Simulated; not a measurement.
**Ca on Cu(111): change of the work function**

How does Ca on the fcc site change the work function of Cu(111) as the layer fills?

Program: an electronic-structure code. Level of theory: plane-wave DFT, PBE, built-in PAW. Results are calculated unless marked as measured.

## 1. The starting structure

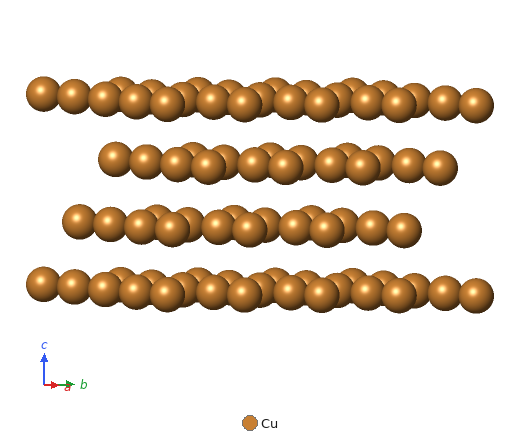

The cell as given, from the side, with the c axis up (copper orange). 4×4×1 cells are drawn. Some periodic images of atoms are drawn too.

The cell holds 4 atoms: 4 Cu. Its edges and angles: a = 2.553 Å, b = 2.553 Å, c = 24.253 Å, α = 90.0°, β = 90.0°, γ = 60.0°. Vacuum lies along c.

## 2. The clean slab

The bare slab comes first, as the zero from which every change is counted. The two lowest layers are held at bulk places and the upper ones relax. The dipole correction removes the false field that a one-sided slab makes across the periodic vacuum, so each face gets a flat vacuum level of its own.

The input, input.yaml:

```yaml
crystal:
  lattice:
    - [2.5526554801, 0.0, 0.0]
    - [1.27632774, 2.2106644929, 0.0]
    - [0.0, 0.0, 24.2527034153]
  atoms:
    - { symbol: Cu, position: [0.0, 0.0, 0.3710926508] }
    - { symbol: Cu, position: [0.3333333333, 0.3333333333, 0.4570308836] }
    - { symbol: Cu, position: [0.6666666667, 0.6666666667, 0.5429691164] }
    - { symbol: Cu, position: [0.0, 0.0, 0.6289073492] }
kpoints:
  mp_grid: { grid: [12, 12, 1] }
hamiltonian:
  xc: pbe
scf:
  occupations: { method: fermi_dirac, width: 0.1 }
  convergence: { dr2_threshold: 1.0e-08 }
efield:
  axis: 3
  dipole_correction: true
  ramp_position: 0.97
  ramp_width: 0.06
relax:
  f_tol: 0.02
  max_steps: 60
  constraints: [{ sites: [0, 1] }]
output:
  write_potential: true
  write_density: true
  volumetric_format: npy
```

Started as:

```
$ dft run input.yaml --threads 4 --pin off --max-ram 16384MiB --backend cpu --events-out ev --progress --plain --runs-dir out
```

Numbers of over 12 decimals in the logs are rounded to 6 here.

The log of the run:

```text
Engine: dft, aarch64-unknown-linux-gnu
Pseudopotentials: kind: paw
Pseudopotential: Cu, paw, valence charge 19, recommended cutoff 420 eV (normal), Cu.paw
Functional definition: PBE
  parameter kappa = 0.804
  parameter beta = 0.066725
  exchange = pbe_x(kappa = kappa, mu = beta*pi^2/3)
  correlation = pbe_c(beta = beta)
Crystal: 4 atoms, lattice volume = 136.860 Å³
Basis set: ecut = 420 eV, 2739 PW (Γ), exchange–correlation on 36×36×360 points (8 copies of the dense FFT grid, shifted against one another)
Bands: 46, of which v1, the nominal top of the filled ones, is band 38 counted from 1 (37 counted from 0)
Symmetry: 6 space group operations
k-points: 19 of 144 (time reversal used)
Non-local potential: Cu, projectors of the file, l = 0: 3, l = 1: 2, l = 2: 3, l = 3: 1
PAW form: soft (Blöchl's): semilocal exchange-correlation on the pseudo side does not see the compensation charge
PAW one-centre angular grid: Cu, 590 points (default); XC on 64 Gauss nodes
Initial density: superposition of atomic densities (neutral atoms: chi_scale 0, normalization atom), corrected by the library's trained network
Initial wavefunctions: pseudopotential atomic-orbital guess
Functional: x = pbe(κ = 0.804, μ = 0.219515), c = pbe(β = 0.066725)
SCF iter   1: F=—  HF=-26499.782585 eV  |F-HF|=—  |Δ(HF+E_count)|=         —  Δρ=1.47e-3  dr2=6.66e-3  ethr=1.77e-3  p=0.000 e·Å  D=5.28e-14 V/Å  ΔV_dip=-0.00 eV  dr2_dipole=2.85e-8  V_vac-E_F(+/−)=4.73/4.73 eV  ⟨swp⟩=8.5  Hψ=3842  notcnv=0  defer=14
efield: sawtooth ramp at fractional position 0.9700 (set: `efield.ramp_position`, or a place that a band, a saddle search or an elastic batch's reference lends), width 0.0600; the density the first Hamiltonian is built on has a dipole p = 0.000 e·Å; the dipole correction subtracts the counter field D = 5.28e-14 V/Å, which shifts the + side's vacuum level by -0.00 eV against the − side's; the planar-averaged density in the ramp window peaks in size at 4.1e-5 e/Å³
preconditioner: auto → LDOS  [insulator: Δε(μ)=0.354 eV  Ē_g=8.430 eV  σ=0.100 eV  W_gap=0.62  n_scr=18 (ndim 8)  ℏωp=21.1 eV  f_vac=0.614  D(μ)=1.13/eV (n_scr^D=8)  ε∞_Penn≈7.2  β→1.0]
SCF iter   2: F=—  HF=-26499.789730 eV  |F-HF|=—  |Δ(HF+E_count)|=   7.15e-3  Δρ=2.64e-3  dr2=1.12e-2  ethr=8.77e-6  p=0.000 e·Å  D=7.48e-6 V/Å  ΔV_dip=-0.00 eV  dr2_dipole=6.78e-8  V_vac-E_F(+/−)=4.82/4.82 eV  ⟨swp⟩=2.9  Hψ=2151  notcnv=0  defer=27
SCF iter   3: F=—  HF=-26499.788157 eV  |F-HF|=—  |Δ(HF+E_count)|=   1.57e-3  Δρ=2.15e-3  dr2=3.58e-3  ethr=8.77e-6  p=-0.000 e·Å  D=-6.60e-6 V/Å  ΔV_dip=0.00 eV  dr2_dipole=3.87e-9  V_vac-E_F(+/−)=4.78/4.78 eV  ⟨swp⟩=2.0  Hψ=1532  notcnv=0  defer=27
SCF iter   4: F=—  HF=-26499.787332 eV  |F-HF|=—  |Δ(HF+E_count)|=   8.24e-4  Δρ=2.43e-4  dr2=1.31e-4  ethr=4.72e-6  p=-0.000 e·Å  D=-1.36e-6 V/Å  ΔV_dip=0.00 eV  dr2_dipole=1.44e-9  V_vac-E_F(+/−)=4.77/4.77 eV  ⟨swp⟩=2.0  Hψ=1282  notcnv=0  defer=27
SCF iter   5: F=—  HF=-26499.787315 eV  |F-HF|=—  |Δ(HF+E_count)|=   1.71e-5  Δρ=1.75e-4  dr2=3.18e-5  ethr=1.73e-7  p=-0.000 e·Å  D=-7.63e-8 V/Å  ΔV_dip=0.00 eV  dr2_dipole=4.91e-13  V_vac-E_F(+/−)=4.78/4.78 eV  ⟨swp⟩=2.1  Hψ=1339  notcnv=0  defer=27
SCF iter   6: F=—  HF=-26499.787332 eV  |F-HF|=—  |Δ(HF+E_count)|=   1.71e-5  Δρ=1.60e-4  dr2=2.49e-5  ethr=4.18e-8  p=0.000 e·Å  D=1.03e-7 V/Å  ΔV_dip=-0.00 eV  dr2_dipole=2.58e-12  V_vac-E_F(+/−)=4.78/4.78 eV  ⟨swp⟩=2.3  Hψ=1426  notcnv=0  defer=27
SCF iter   7: F=—  HF=-26499.787333 eV  |F-HF|=—  |Δ(HF+E_count)|=   5.61e-7  Δρ=5.82e-5  dr2=3.29e-6  ethr=3.27e-8  p=0.000 e·Å  D=6.31e-8 V/Å  ΔV_dip=-0.00 eV  dr2_dipole=1.99e-12  V_vac-E_F(+/−)=4.78/4.78 eV  ⟨swp⟩=2.3  Hψ=1131  notcnv=0  defer=27
SCF iter   8: F=—  HF=-26499.787328 eV  |F-HF|=—  |Δ(HF+E_count)|=   4.62e-6  Δρ=1.25e-5  dr2=1.97e-7  ethr=4.33e-9  p=-0.000 e·Å  D=-1.65e-8 V/Å  ΔV_dip=0.00 eV  dr2_dipole=1.97e-13  V_vac-E_F(+/−)=4.78/4.78 eV  ⟨swp⟩=2.1  Hψ=1227  notcnv=0  defer=27
SCF iter   9: F=-26499.787329 eV  HF=-26499.787329 eV  |F-HF|=4.40e-9  |Δ(HF+E_count)|=   1.91e-7  Δρ=2.14e-6  dr2=4.91e-9  ethr=1.32e-11  p=0.000 e·Å  D=1.41e-7 V/Å  ΔV_dip=-0.00 eV  dr2_dipole=3.27e-12  V_vac-E_F(+/−)=4.79/4.79 eV  ⟨swp⟩=8.3  Hψ=6785  notcnv=0
SCF 1 converged in 9 iterations: F = -26499.787329 eV  dr2 = 4.91e-9
  greatest PAW one-centre occupation: 1.000 electrons in one spin orbital (limit 2), on the Cu atom at site 3 (counted from 0), in its partial waves of l = 0
relax step   1: F+E_penalty+E_count = -26499.78732861 eV  Δ(F+E_penalty+E_count) = +0.000e0 eV  max|allowed force component| = 1.263e-2 eV/Å  Δτ_max = 0.0000 Å  (9 SCF iters, accepted)
NSCF: frozen V_eff on 19 k-points
the band table was solved once a step of the walk had ended and its energy, with any forces and stress, was formed, with the checks that follow a solve (4566 applications of the Hamiltonian). They found nothing against the state; the energy, forces and stress were not computed again (output.eigenvalues in the input reference)
WARN: The input density's exchange-correlation potential varies sharply where the density is thin. Do not read a vacuum level from v_tot or v_xc, or from such a field of the output density. On a cell that repeats whose density bears no net charge and no dipole along the vacuum's axis use v_es (v_loc + v_h of the components); under efield.dipole_correction with no amplitude use v_es + v_field, which holds any external [...]
SCF converged after 9 iterations
Free energy (F): -26499.787329 eV
Harris-Foulkes:  -26499.787329 eV  (|F-HF|=4.40e-9)
Internal energy: -26499.748950 eV  (E = F + TS)
E sigma→0 (E₀):  -26499.768139 eV
Entropy (-TS):   -0.038378 eV (-9.595 meV/atom)
Fermi energy:    2.702448 eV
Dipole field:    D = -0.000003 V/Å  (p = -0.000002 e·Å, saw-weighted, corrected)
Work function:   Φ+ = 4.7859 eV   Φ− = 4.7858 eV
Levels:          The Fermi level and band energies are counted from a zero that moves with the ramp; work functions are not
--- Per-component energies (eV) ---
  E_band       = -2495.104472
  E_kinetic    = 1198.592197
  E_local      = -181627.940557  (includes V_loc(G=0)·N_el)
  E_nonlocal   = 1563.718188
  E_hartree    = 89322.477451
  E_xc         = -355.976174
  E_vxc        = -459.154348  (∫ρ·V_xc dr)
  E_paw        = -6655.772125  (= ΣΔE_a)
  E_vpaw       = -1815.295425  (= ΣTr[D̂ρ^β])
  E_aug_tail   = 0.001085  (compensation charges beyond the density's cutoff)
  E_efield     = 0.000000  (sawtooth field / dipole correction)
  E_vefield    = 0.000000  (∫n·V_field dr)
  E_ewald      = 70055.150985
  E_smearing   = -0.038378  (= −TS)
  E_closure    = -0.000000  (closes the sum)
  Σ components = -26499.787329   (vs F -26499.787329, Δ=0.00e0)
--- Forces (eV/Å), atoms counted from 1 ---
  atom   1  Cu     0.00000000     0.00000000     0.01262860
  atom   2  Cu     0.00000000     0.00000000     0.00864278
  atom   3  Cu    -0.00000000     0.00000000    -0.00864300
  atom   4  Cu    -0.00000000    -0.00000000    -0.01263042
  max |Σ_I F_I| component: 2.04e-6 eV/Å
--- Band table (eV; the first three rows and the last of 19) ---
  k-point 0: bands = [... 34 lower, 0.7015, 0.9883, 0.9883, 1.1278, 1.1278, 1.4792, 2.4508, 6.9317, ... 4 higher]
  k-point 1: bands = [... 34 lower, 0.7069, 0.7722, 0.9591, 0.9858, 1.1309, 1.9111, 3.0010, 7.1104, ... 4 higher]
  k-point 2: bands = [... 34 lower, 0.6428, 0.7099, 0.9780, 1.1384, 1.2113, 2.6414, 4.1277, 7.6456, ... 4 higher]
  k-point 18: bands = [... 34 lower, 1.0442, 1.0505, 6.1270, 6.3749, 6.3749, 7.1516, 7.1516, 7.9011, ... 4 higher]
--- Relaxed structure (1 steps of the walk, 1 accepted, 0 SCFs on fresh bases) ---
  F+E_penalty+E_count = -26499.78732861 eV   max|allowed force component| = 1.263e-2 eV/Å
  atoms:
    - { symbol: Cu, position: [0.0, 0.0, 0.3710926508] }
    - { symbol: Cu, position: [0.333333, 0.333333, 0.4570308836] }
    - { symbol: Cu, position: [0.666667, 0.666667, 0.5429691164] }
    - { symbol: Cu, position: [0.0, 0.0, 0.6289073492] }
```

Elapsed: 5.1 s, on 4 threads of Arm Neoverse V1, shared host; peak memory 0.47 GiB; 18 s of CPU time.

No atom moved by 0.005 Å in the relaxation.

Numbers from this step:

```yaml
energy_at_zero_smearing: -26499.7681 eV
work_function_upper_face: 4.786 eV
dipole_along_the_normal: -2.12e-6 e·Å
```

Running mean over 2.084 Å of the planar mean; the ramp of the sawtooth is left out. The electron's electrostatic potential energy less the Fermi level by z:

| z (Å) | electron's electrostatic potential energy less the Fermi level (eV) |
| --- | --- |
| 3 | 4.79 |
| 4 | 4.79 |
| 5 | 4.78 |
| 6 | 4.73 |
| 7 | 4.11 |
| 8 | -2.75 |
| 9 | -8.54 |
| 10 | -8.78 |
| 11 | -8.83 |
| 12 | -8.81 |
| 13 | -8.82 |
| 14 | -8.79 |
| 15 | -8.69 |
| 16 | -5.25 |
| 17 | 3.41 |
| 18 | 4.68 |
| 19 | 4.78 |
| 20 | 4.79 |
| 21 | 4.79 |

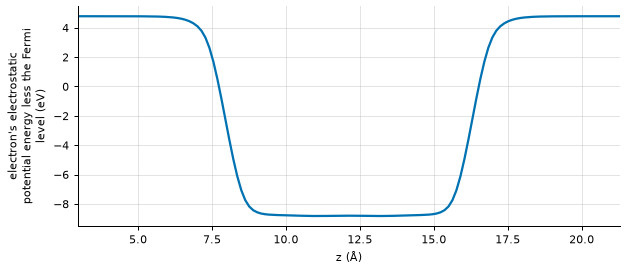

Electron's electrostatic potential energy less the Fermi level, plotted against z.

The work function of the upper face is 4.79 eV.

(Part 1 of 3 ends here.)

[Logs are printed without paths, hosts, clocks, repeated set-up lines and the standing remarks that a program may print on its own settings, such as how far it seeks lower states.]

[Hosts, paths, dates, database ids (printed as entryN), source tags and the programs' standing remarks are cut or masked in the printed files.]

[Maps of the electrostatic potential energy from the program leave out the sawtooth potential of an applied field or a dipole correction, so their vacuum need not be flat; planar profiles and work functions include it.]
